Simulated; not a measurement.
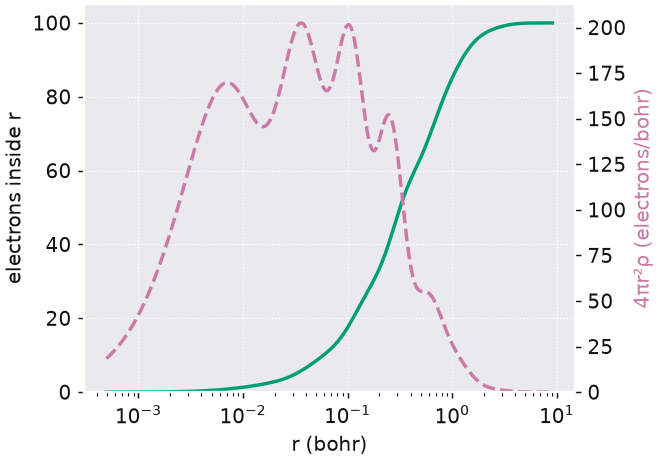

The nobelium ion No²⁺; electrons: [Rn] 5f12 7s2 (open shells shared over both j by 2j + 1). All numbers are computed, not measured: Dirac Kohn-Sham, BLYP, spin-unpolarised, spherical densities, point nucleus (the in-house radial solver).

The plot shows the number of electrons inside radius r (solid) and the radial density 4πr²ρ (dashed).

Question: What does the plot show?

Answer: The count levels off at 100 electrons. Half of them lie within 0.318 bohr, 90 % within 1.23 bohr and 99 % within 2.93 bohr. The radial density has minima at 0.0155, 0.0634 and 0.178 bohr, where the count stands at 2.1, 10.8 and 30.3; these part the shells that the density resolves.

Timing: the run behind this took 0.28 s (wall time) on one thread of Intel Xeon Platinum 8488C. The host was shared with other jobs.
